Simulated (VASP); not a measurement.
# GaAs (F-43m) under biaxial strain in the (111) plane

Wanted: the response of GaAs to biaxial strain in the (111) plane, as a table, with a fit that predicts a row left out.

Method: LDA; plane waves and PAW (Ga_d, As), in the first sound run; inputs show where later runs differ, in VASP 6.6.1.

## Step 1: Set-up

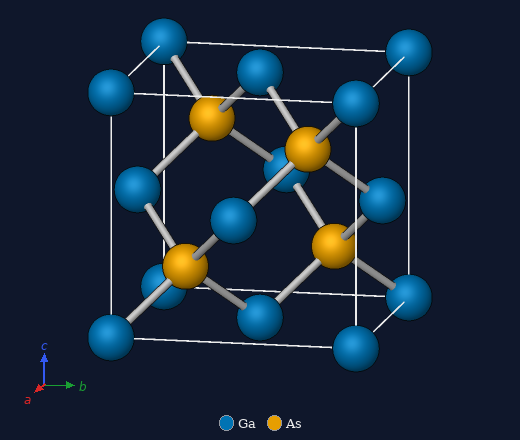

Start, viewed slightly off an axis; gallium blue, arsenic orange. This picture shows the conventional cell, with its axes. Bonds to atoms that aren't drawn are left out. Some periodic images of atoms are drawn too.

## Step 2: Relax the crystal, LDA

The series starts from the cell that this level prefers, so that zero strain is near zero stress.

This step took 2 runs in a row; the last is shown.

Level: LDA; plane waves and PAW (Ga_d, As).

The input, INCAR:

```
SYSTEM = GaAs
PREC = Accurate
ENCUT = 450
EDIFF = 1E-07
NELM = 120
ISMEAR = 0
SIGMA = 0.02
LREAL = .FALSE.
ALGO = Normal
GGA = CA
NBANDS = 15
LORBIT = 11
LWAVE = .FALSE.
LCHARG = .FALSE.
KPAR = 16
IBRION = 2
NSW = 40
ISIF = 3
EDIFFG = -0.005
POTIM = 0.4
```

The input, POSCAR:

```
GaAs
1.0
    0.0000000000      2.8045104135      2.8045104135
    2.8045104135      0.0000000000      2.8045104135
    2.8045104135      2.8045104135      0.0000000000
Ga As
1 1
Direct
    0.0000000000      0.0000000000      0.0000000000
    0.2500000000      0.2500000000      0.2500000000
```

The input, KPOINTS:

```
Automatic mesh
0
Gamma
9 9 9
0 0 0
```

PAW data sets: Ga_d and As (LDA family, release 64).

Command:

```bash
> mpirun -np 16 vasp_std
```

The program printed:

```text
[banner, memory and clock lines left out]
running   16 mpi-ranks, on    1 nodes
[...]
|                                                                             |
|           W    W    AA    RRRRR   N    N  II  N    N   GGGG   !!!           |
|           W    W   A  A   R    R  NN   N  II  NN   N  G    G  !!!           |
|           W    W  A    A  R    R  N N  N  II  N N  N  G       !!!           |
|           W WW W  AAAAAA  RRRRR   N  N N  II  N  N N  G  GGG   !            |
|           WW  WW  A    A  R   R   N   NN  II  N   NN  G    G                |
|           W    W  A    A  R    R  N    N  II  N    N   GGGG   !!!           |
|                                                                             |
|     For optimal performance we recommend to set                             |
|       NCORE = 2 up to number-of-cores-per-socket                            |
|     NCORE specifies how many cores store one orbital (NPAR=cpu/NCORE).      |
|     This setting can greatly improve the performance of VASP for DFT.       |
[...]
|     Unfortunately you need to use the default for GW and RPA                |
|     calculations (for HF NCORE is supported but not extensively tested      |
|     yet).                                                                   |
|                                                                             |

 LDA part: xc-table for (Slater(with rela. corr.)+CA(PZ))
 , standard interpolation
 POSCAR, INCAR and KPOINTS ok, starting setup
[...]
entering main loop
       N       E                     dE             d eps       ncg     rms          rms(c)
DAV:   1     0.761070724722E+02    0.76107E+02   -0.84383E+03  1082   0.154E+03
DAV:   2    -0.376930621025E+01   -0.79876E+02   -0.76840E+02  1190   0.295E+02
DAV:   3    -0.977836291825E+01   -0.60091E+01   -0.59869E+01  1260   0.662E+01
DAV:   4    -0.987247978688E+01   -0.94117E-01   -0.94097E-01  1279   0.920E+00
[...]
DAV:  11    -0.963942028536E+01   -0.48185E-05   -0.65580E-06  1218   0.396E-02    0.241E-03
DAV:  12    -0.963942017737E+01    0.10799E-06   -0.45001E-07  1295   0.954E-03    0.191E-03
DAV:  13    -0.963942017815E+01   -0.78398E-09   -0.67320E-08   875   0.215E-03
   1 F= -.96394202E+01 E0= -.96394202E+01  d E =-.963942E+01
[...]
reached required accuracy - stopping structural energy minimisation
```

Run time: 5.4 s. Hardware: 16 MPI ranks of AMD EPYC 7R43, shared host; peak memory 2.1 GiB; 70 s of CPU time.

The logs omit lines about the potential files and the build; timing stands in the text.

OUTCAR, selected parts (step 2):

```text
  Total       -0.0019192     -0.0019192     -0.0019192      0.0000000      0.0000000      0.0000000
  in kB       -0.0697011     -0.0697011     -0.0697011      0.0000000      0.0000000      0.0000000
  external PRESSURE =      -0.0697011 kB  Pullay stress =       0.0000000 kB

 POSITION                                       TOTAL-FORCE (eV/Angst)
 -----------------------------------------------------------------------------------
      0.00000      0.00000      0.00000         0.000000      0.000000      0.000000
      1.40226      1.40226      1.40226        -0.000000     -0.000000     -0.000000
 -----------------------------------------------------------------------------------
    total drift:                                0.000001      0.000001      0.000001

  FREE ENERGIE OF THE ION-ELECTRON SYSTEM (eV)
  ---------------------------------------------------
  free  energy   TOTEN  =        -9.6394201782 eV

  energy  without entropy=       -9.6394201782  energy(sigma->0) =       -9.63942018

 reached required accuracy - stopping structural energy minimisation

[... 3 further parts left out ...]
[key lines of the parts left out:]
E-fermi :   4.1426
```

Numbers from this step:

```
energy(sigma→0) of the program : -9.6394 eV
stress, compression positive   : -0.01 along [111], -0.01 across it (mean), GPa
volume                         : 44.117 Å³
ionic steps                    : 1
```

## Step 3: Strain along the normal, LDA

One member in full: the plane is strained by -2 %, and the strain along the normal is moved by secant steps until the normal stress is under 0.012 GPa or five steps are spent; the atoms relax at each step.

This step took 3 runs, each at a new trial strain with the atoms of the one before; the last is shown.

Level: LDA; plane waves and PAW (Ga_d, As); cell typed or built by script.

Changes to INCAR since step 2:

```diff
@@ -14,7 +14,7 @@
 LCHARG = .FALSE.
-KPAR = 16
-IBRION = 2
-NSW = 40
-ISIF = 3
-EDIFFG = -0.005
-POTIM = 0.4
+KPAR = 4
+IBRION = 1
+NSW = 25
+ISIF = 2
+EDIFFG = -0.004
+POTIM = 0.3
```

The input, POSCAR:

```
GaAs
1.0
    0.0553795780      2.8037997830      2.8037997830
    2.8037997830      0.0553795780      2.8037997830
    2.8037997830      2.8037997830      0.0553795780
Ga As
1 1
Direct
    0.0014514895      0.0014514895      0.0014514895
    0.2485485105      0.2485485105      0.2485485105
```

KPOINTS is that of step 2.

Command:

```bash
> mpirun -np 4 vasp_std
```

The program printed:

```text
[banner, memory and clock lines left out]
running    4 mpi-ranks, on    1 nodes
[...]
LDA part: xc-table for (Slater(with rela. corr.)+CA(PZ))
 , standard interpolation
 POSCAR, INCAR and KPOINTS ok, starting setup
[...]
entering main loop
       N       E                     dE             d eps       ncg     rms          rms(c)
DAV:   1     0.788984012486E+02    0.78898E+02   -0.85617E+03  2581   0.157E+03
DAV:   2    -0.374740486173E+01   -0.82646E+02   -0.79132E+02  2844   0.299E+02
DAV:   3    -0.977178943648E+01   -0.60244E+01   -0.60008E+01  2984   0.670E+01
DAV:   4    -0.986497200381E+01   -0.93183E-01   -0.93163E-01  3182   0.925E+00
[...]
DAV:  11    -0.961901075555E+01   -0.45936E-05   -0.71715E-06  3061   0.410E-02    0.294E-03
DAV:  12    -0.961901063291E+01    0.12264E-06   -0.59042E-07  3150   0.111E-02    0.213E-03
DAV:  13    -0.961901063303E+01   -0.11187E-09   -0.70415E-08  2178   0.258E-03
   1 F= -.96190106E+01 E0= -.96190106E+01  d E =-.961901E+01
 BRION: g(F)=  0.381E-07 g(S)=  0.000E+00
 reached required accuracy - stopping structural energy minimisation
```

Wall time 24 s (4 MPI ranks); peak memory 0.56 GiB; 86 s of CPU time.

From OUTCAR (step 3):

```text
  Total        0.6596099      0.6596099      0.6596099     -0.3296082     -0.3296082     -0.3296082
  in kB       24.7050946     24.7050946     24.7050946    -12.3451765    -12.3451765    -12.3451765
  external PRESSURE =      24.7050946 kB  Pullay stress =       0.0000000 kB

 POSITION                                       TOTAL-FORCE (eV/Angst)
 -----------------------------------------------------------------------------------
      0.00822      0.00822      0.00822         0.000469      0.000469      0.000469
      1.40753      1.40753      1.40753        -0.000469     -0.000469     -0.000469
 -----------------------------------------------------------------------------------
    total drift:                                0.000225      0.000225      0.000225

  FREE ENERGIE OF THE ION-ELECTRON SYSTEM (eV)
  ---------------------------------------------------
  free  energy   TOTEN  =        -9.6190106330 eV

  energy  without entropy=       -9.6190106330  energy(sigma->0) =       -9.61901063

[... 1 part as in an earlier step ...]

[... 3 further parts left out ...]
[key lines of the parts left out:]
E-fermi :   4.5767
```

Numbers from this step:

```
energy(sigma→0) of the program : -9.6190 eV
stress, compression positive   : 0.00 along [111], 3.71 across it (mean), GPa
ionic steps                    : 1
```

## Step 4: Band edges, HSE06

Short lines in KPOINTS_OPT sample the zone centre along and across the axis, for masses, and the other valleys.

Level: HSE06; plane waves and PAW (Ga_d, As); cell typed or built by script.

The input, INCAR:

```
SYSTEM = GaAs
PREC = Accurate
ENCUT = 450
EDIFF = 1E-06
NELM = 100
ISMEAR = 0
SIGMA = 0.02
LREAL = .FALSE.
ALGO = Normal
LHFCALC = .TRUE.
AEXX = 0.25
GGA = PE
HFSCREEN = 0.2
LASPH = .TRUE.
NBANDS = 14
PRECFOCK = Fast
LWAVE = .FALSE.
LCHARG = .FALSE.
KPAR = 4
```

POSCAR is that of step 3.

The input, KPOINTS:

```
Automatic mesh
0
Gamma
5 5 5
0 0 0
```

The input, KPOINTS_OPT:

```
Line mode
6
Line-mode
Reciprocal
  0.00000000   0.00000000   0.00000000
  0.02601803   0.02601803   0.02601803

  0.00000000   0.00000000   0.00000000
 -0.01546530   0.01546530   0.00000000

  0.31000000   0.31000000   0.00000000
  0.50000000   0.50000000   0.00000000

  0.00000000   0.31000000   0.31000000
  0.00000000   0.50000000   0.50000000

  0.45000000   0.45000000   0.45000000
  0.50000000   0.50000000   0.50000000

  0.45000000   0.00000000   0.00000000
  0.50000000   0.00000000   0.00000000

  0.42500000   0.42500000   0.00000000
  0.42544070   0.44731193   0.02231193

  0.50000000   0.50000000   0.50000000
  0.48453470   0.51546530   0.50000000
```

Command:

```bash
> mpirun -np 4 vasp_std
```

The program printed:

```text
[banner, memory and clock lines left out]
running    4 mpi-ranks, on    1 nodes
[...]
|                                                                             |
|               ----> ADVICE to this user running VASP <----                  |
|                                                                             |
|     You enforced a specific xc type in the INCAR file but a different       |
|     [... a line on the potential file left out ...]
|     I HOPE YOU KNOW WHAT YOU ARE DOING!                                     |
|                                                                             |

 LDA part: xc-table for (Slater+PW92), standard interpolation
 found WAVECAR, reading the header
 POSCAR, INCAR and KPOINTS ok, starting setup
[...]
reading WAVECAR
 the WAVECAR file was read successfully
 initial charge from wavefunction
 entering main loop
       N       E                     dE             d eps       ncg     rms          rms(c)
DAV:   1    -0.980889561987E+01   -0.98089E+01   -0.13215E+00   796   0.233E+01    0.250E+00
DAV:   2    -0.980106514102E+01    0.78305E-02   -0.78708E-02   704   0.476E+00    0.180E+00
DAV:   3    -0.979728869894E+01    0.37764E-02   -0.10498E-02   730   0.191E+00    0.107E+00
DAV:   4    -0.979647888293E+01    0.80982E-03   -0.16148E-03   692   0.466E-01    0.588E-01
[...]
DAV:   8    -0.979616670919E+01    0.68054E-05   -0.28847E-06   664   0.145E-02    0.574E-02
DAV:   9    -0.979616477738E+01    0.19318E-05   -0.10524E-06   494   0.767E-03    0.314E-02
DAV:  10    -0.979616428697E+01    0.49041E-06   -0.50067E-07   392   0.548E-03
   1 F= -.97961643E+01 E0= -.97961643E+01  d E =-.102617E-31
 Start KPOINTS_OPT (optional k-point list driver)
k-point batch [1-19\48]
       N       E                     dE             ncg
DAV:   1    -0.441345082732E+03   -0.49459E+04      540
DAV:   2    -0.239310215758E+04   -0.19518E+04      550
DAV:   3    -0.257594822151E+04   -0.18285E+03      622
DAV:   4    -0.258410509536E+04   -0.81569E+01      626
DAV:   5    -0.258420281166E+04   -0.97716E-01      658
DAV:   6    -0.258420507607E+04   -0.22644E-02      770
DAV:   7    -0.258420510310E+04   -0.27031E-04      576
DAV:   8    -0.258420510347E+04   -0.36554E-06      488
[...]
k-point batch [39-48\48]
       N       E                     dE             ncg
DAV:   1     0.472143798856E+04   -0.59203E+04      280
DAV:   2     0.369058907764E+04   -0.10308E+04      292
DAV:   3     0.361402993969E+04   -0.76559E+02      328
DAV:   4     0.361222000665E+04   -0.18099E+01      384
DAV:   5     0.361219583779E+04   -0.24169E-01      370
DAV:   6     0.361219516261E+04   -0.67518E-03      434
DAV:   7     0.361219515194E+04   -0.10670E-04      306
DAV:   8     0.361219515146E+04   -0.47630E-06      282
```

Elapsed: 13 min, on 4 MPI ranks; peak memory 1 GiB; 50 min of CPU time.

From OUTCAR (step 4):

```text
  LATTYP: Found a trigonal (rhomboedric) cell.
 ALAT       =     3.9655583899
 COS(alpha) =     0.5196502519

 Subroutine GETGRP returns: Found  6 space group operations
 (whereof  6 operations were pure point group operations)

The static configuration has the point symmetry C_3v.

 Found     19 irreducible k-points:

   k-points           NKPTS =     19   k-points in BZ     NKDIM =    125   number of bands    NBANDS=     14

   dimension x,y,z NGX =    28 NGY =   28 NGZ =   28
   dimension x,y,z NGXF=    56 NGYF=   56 NGZF=   56

   ENCUT  =  450.0 eV  33.07 Ry    5.75 a.u.   6.86  6.86  6.86*2*pi/ulx,y,z

   NELECT =      18.0000    total number of electrons

  exchange ACFDT corr.  =         0.00000000  see jH, gK, PRB 81, 115126

 E-fermi :   4.4465

 k-point     1 :       0.0000    0.0000    0.0000
  band No.  band energies     occupation
    ...
      5     -13.2849      2.00000
      6     -10.1984      2.00000
      7       3.9976      2.00000
      8       4.2852      2.00000
      9       4.2852      2.00000
     10       6.0484      0.00000
     11       8.6012      0.00000
     12       8.9036      0.00000
     13       8.9036      0.00000
     14      13.0085      0.00000

 k-point     2 :       0.2000    0.0000    0.0000
  band No.  band energies     occupation
    ...
      5     -13.2846      2.00000
      6      -9.6636      2.00000
      7       0.7393      2.00000
      8       3.4715      2.00000
      9       3.6807      2.00000
     10       6.7561      0.00000
     11       9.3975      0.00000
     12       9.6619      0.00000
     13      10.6257      0.00000
     14      13.9986      0.00000

 POSITION                                       TOTAL-FORCE (eV/Angst)
 -----------------------------------------------------------------------------------
      0.00822      0.00822      0.00822         0.002172      0.002172      0.002172
      1.40753      1.40753      1.40753        -0.002172     -0.002172     -0.002172
 -----------------------------------------------------------------------------------
    total drift:                                0.000166      0.000157      0.000157

  FREE ENERGIE OF THE ION-ELECTRON SYSTEM (eV)
  ---------------------------------------------------
  free  energy   TOTEN  =        -9.7961642870 eV

  energy  without entropy=       -9.7961642870  energy(sigma->0) =       -9.79616429

[... 1 part as in an earlier step ...]

[... 7 further parts left out ...]
```

This run gave:

```
energy(sigma→0) of the program : -9.7962 eV
```

## Step 5: Band edges, LDA

Short lines in KPOINTS_OPT sample the zone centre along and across the axis, for masses, and the other valleys.

Level: LDA; plane waves and PAW (Ga_d, As); cell typed or built by script.

The input, INCAR:

```
SYSTEM = GaAs
PREC = Accurate
ENCUT = 450
EDIFF = 1E-06
NELM = 100
ISMEAR = 0
SIGMA = 0.02
LREAL = .FALSE.
ALGO = Normal
GGA = CA
NBANDS = 14
LWAVE = .FALSE.
LCHARG = .FALSE.
KPAR = 4
```

POSCAR is that of step 4.

The input, KPOINTS:

```
Automatic mesh
0
Gamma
7 7 7
0 0 0
```

KPOINTS_OPT is that of step 4.

Command:

```bash
> mpirun -np 4 vasp_std
```

The program printed:

```text
[... set-up lines as in an earlier step ...]
 entering main loop
       N       E                     dE             d eps       ncg     rms          rms(c)
DAV:   1     0.750013200209E+02    0.75001E+02   -0.84685E+03  1270   0.165E+03
DAV:   2    -0.401692717551E+01   -0.79018E+02   -0.76145E+02  1388   0.303E+02
DAV:   3    -0.977356377235E+01   -0.57566E+01   -0.57336E+01  1520   0.695E+01
DAV:   4    -0.985819366248E+01   -0.84630E-01   -0.84612E-01  1482   0.931E+00
[...]
DAV:  10    -0.960986018823E+01   -0.30680E-05   -0.45703E-05  1842   0.826E-02    0.225E-02
DAV:  11    -0.960986484638E+01   -0.46581E-05   -0.71509E-06  1460   0.422E-02    0.276E-03
DAV:  12    -0.960986472575E+01    0.12063E-06   -0.48975E-07   886   0.105E-02
   1 F= -.96098647E+01 E0= -.96098647E+01  d E =-.702142E-19
 Start KPOINTS_OPT (optional k-point list driver)
k-point batch [1-44\48]
       N       E                     dE             ncg
DAV:   1    -0.990632660652E+03   -0.18829E+05     1246
DAV:   2    -0.458777922249E+04   -0.35971E+04     1316
DAV:   3    -0.487457317714E+04   -0.28679E+03     1544
DAV:   4    -0.487983555891E+04   -0.52624E+01     1398
DAV:   5    -0.487991975470E+04   -0.84196E-01     1562
DAV:   6    -0.487992262356E+04   -0.28689E-02     1690
DAV:   7    -0.487992265556E+04   -0.31997E-04     1518
DAV:   8    -0.487992265701E+04   -0.14463E-05     1040
DAV:   9    -0.487992265717E+04   -0.16571E-06      996
k-point batch [45-48\48]
       N       E                     dE             ncg
DAV:   1     0.169157300712E+05   -0.23229E+04      112
DAV:   2     0.165825546960E+05   -0.33318E+03      112
DAV:   3     0.165541524762E+05   -0.28402E+02      160
DAV:   4     0.165537692831E+05   -0.38319E+00      142
DAV:   5     0.165537639267E+05   -0.53564E-02      136
DAV:   6     0.165537637135E+05   -0.21321E-03      172
DAV:   7     0.165537637123E+05   -0.12876E-05      128
DAV:   8     0.165537637122E+05   -0.39367E-07      116
```

Run time: 11 s. Hardware: 4 MPI ranks; peak memory 0.51 GiB; 41 s of CPU time.

[end of part 1 of 2]

[Lines on the potential files, build, host, timing and source positions are cut from VASP's logs without a mark.]

[Logs are printed without paths, hosts, clocks, repeated set-up lines and the standing remarks that a program may print on its own settings, such as how far it seeks lower states.]

[Hosts, paths, dates, database ids (printed as entryN), source tags and the programs' standing remarks are cut or masked in the printed files.]

[In band tables of VASP the shares of atoms and orbitals are scaled to a sum of 1 inside the atoms' spheres.]
